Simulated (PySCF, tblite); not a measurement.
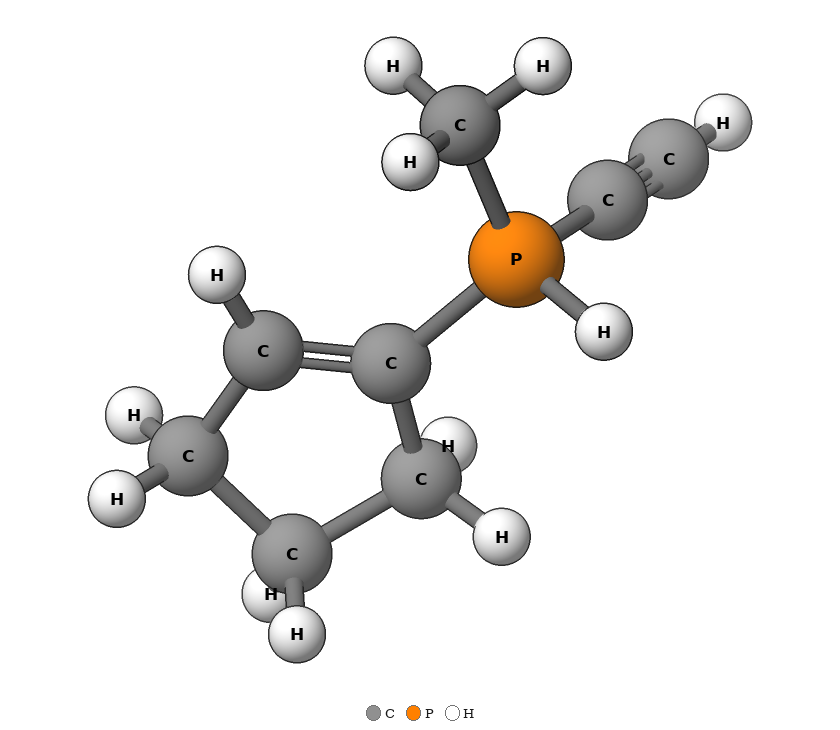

The picture shows a molecular structure as a ball-and-stick model. Multiple sticks mark multiple bonds (one Kekulé form).

Charge +1, singlet. The geometry was computed by an optimisation with GFN2-xTB. A GFN2-xTB frequency run at this geometry shows a minimum.

**Count the atoms of each element.**

C₈H₁₂P⁺, 21 atoms: 8 carbon, 12 hydrogen and 1 phosphorus.

**Count the bonded pairs by element.**

11 C–H, 6 C–C, 3 C–P, 1 P–H.

**Describe its rings.**

Independent rings (smallest set): 1 of 5 members.

**Name functional groups in it.**

Among them: alkene, alkyne.

**What is its SMILES?**

C#C[P@@H+](C)C1=CCCC1

More results for the same structure follow; atom numbers are the same in all pictures, views and colours differ.

**Shape**

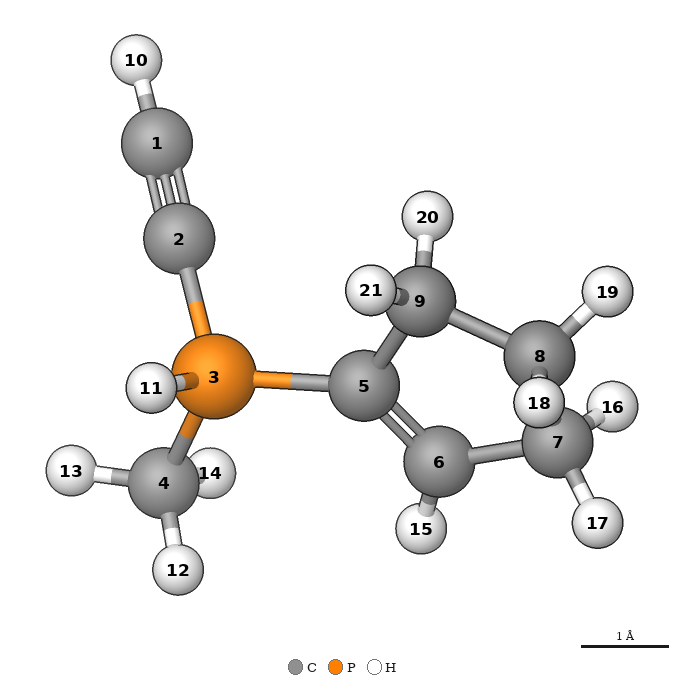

Numbered structure. A GFN2-xTB frequency run at this geometry shows a minimum.

List the bonds and their lengths. Leave out bonds to hydrogen.

| bond | length (Å) | order |
| --- | --- | --- |
| C1–C2 | 1.203 | triple |
| C2–P3 | 1.745 | single |
| P3–C4 | 1.804 | single |
| P3–C5 | 1.778 | single |
| C5–C6 | 1.336 | double |
| C5–C9 | 1.509 | single |
| C6–C7 | 1.487 | single |
| C7–C8 | 1.540 | single |
| C8–C9 | 1.539 | single |

**NMR shielding**

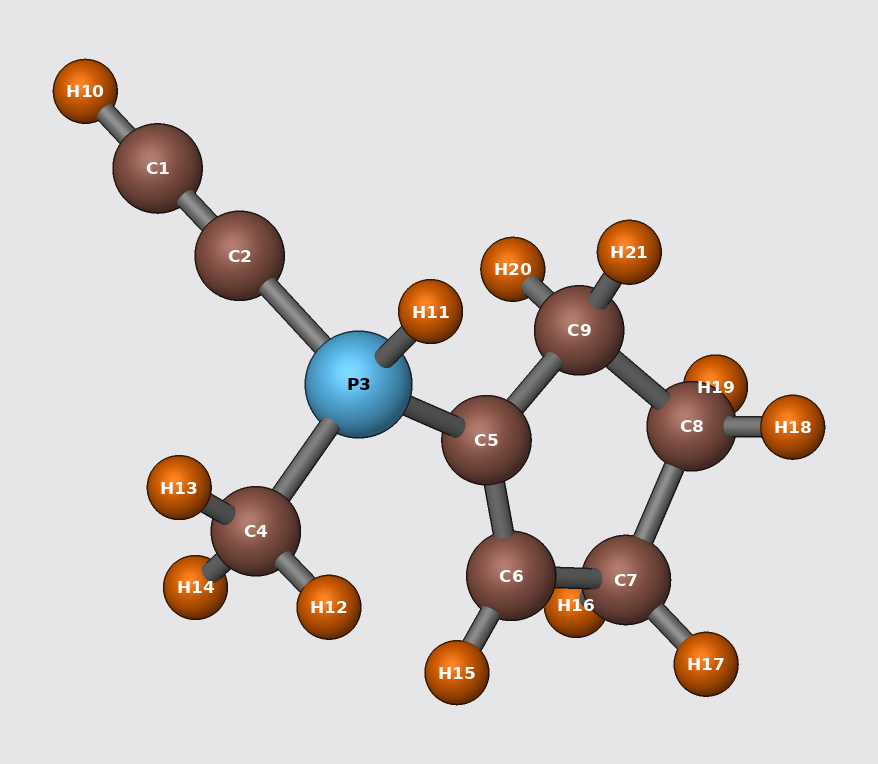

A GFN2-xTB frequency run at this geometry shows a minimum. Method: GIAO PBE0/pcSseg-1 NMR shielding, non-relativistic, gas phase (PySCF 2.14.0). Principal shieldings σ11 ≤ σ22 ≤ σ33, span Ω = σ33 − σ11, skew κ = 3(σiso − σ22)/Ω.

Give the shielding tensors of the C atoms.

```json
{"atom": "C1", "σ11": "−16.1", "σ22": "−10.9", "σ33": "229.8", "σiso": "67.6", "Ω": "245.9", "κ": "0.96"}
{"atom": "C2", "σ11": "35.7", "σ22": "40.8", "σ33": "292.5", "σiso": "123.0", "Ω": "256.9", "κ": "0.96"}
{"atom": "C4", "σ11": "168.7", "σ22": "177.0", "σ33": "191.4", "σiso": "179.1", "Ω": "22.7", "κ": "0.27"}
{"atom": "C5", "σ11": "−22.0", "σ22": "90.2", "σ33": "131.7", "σiso": "66.6", "Ω": "153.7", "κ": "−0.46"}
{"atom": "C6", "σ11": "−102.9", "σ22": "−3.2", "σ33": "142.8", "σiso": "12.2", "Ω": "245.7", "κ": "0.19"}
{"atom": "C7", "σ11": "124.7", "σ22": "142.0", "σ33": "169.2", "σiso": "145.3", "Ω": "44.4", "κ": "0.22"}
{"atom": "C8", "σ11": "129.4", "σ22": "174.1", "σ33": "177.9", "σiso": "160.5", "Ω": "48.5", "κ": "−0.84"}
{"atom": "C9", "σ11": "121.4", "σ22": "149.4", "σ33": "174.1", "σiso": "148.3", "Ω": "52.6", "κ": "−0.06"}
```

Shieldings and span in ppm.

**Ring current**

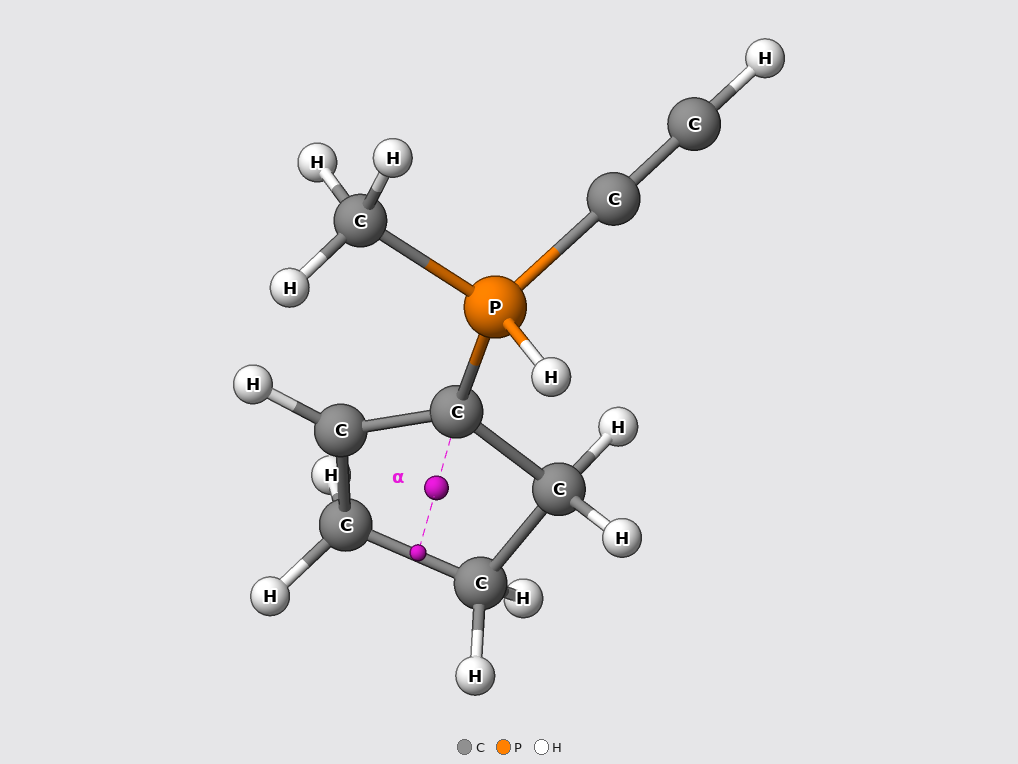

The small points mark where nucleus-independent chemical shifts (NICS) were computed: at the centre of each lettered ring and 1 Å above and below it. A GFN2-xTB frequency run at this geometry shows a minimum. Method: GIAO PBE0/pcSseg-1 NMR shielding, non-relativistic, gas phase (PySCF 2.14.0).

Give NICS(0), NICS(1) and the out-of-plane component NICS(1)zz for each ring (means of the two sides).

```csv
ring,members,NICS(0),NICS(1),NICS(1)zz
α,C5,−1.8,−2.8,−2.0
```

Values in ppm.

**What do the values say about the ring currents?**

Ring α: weak, as in a non-aromatic ring. NICS is one index among several.

**Electronic properties**

A GFN2-xTB frequency run at this geometry shows a minimum. Method: PBE0/pcSseg-1, gas phase (PySCF 2.14.0).

**What is the HOMO–LUMO gap?**

6.38 eV.

**Estimate the HOMO energy (Kohn–Sham orbital).**

−11.65 eV.

The geometry is semi-empirical. Around P such bond lengths and angles can be off by a tenth of an ångström or more and by several degrees, and values that hang on the shape move with them.

Wall time with 21 atoms in the input: PBE0/pcSseg-1 NMR shielding in PySCF, 53 s, on one thread of Arm Neoverse V1. Time covers all that its run computed. The hosts were shared with other jobs, which can slow a run.
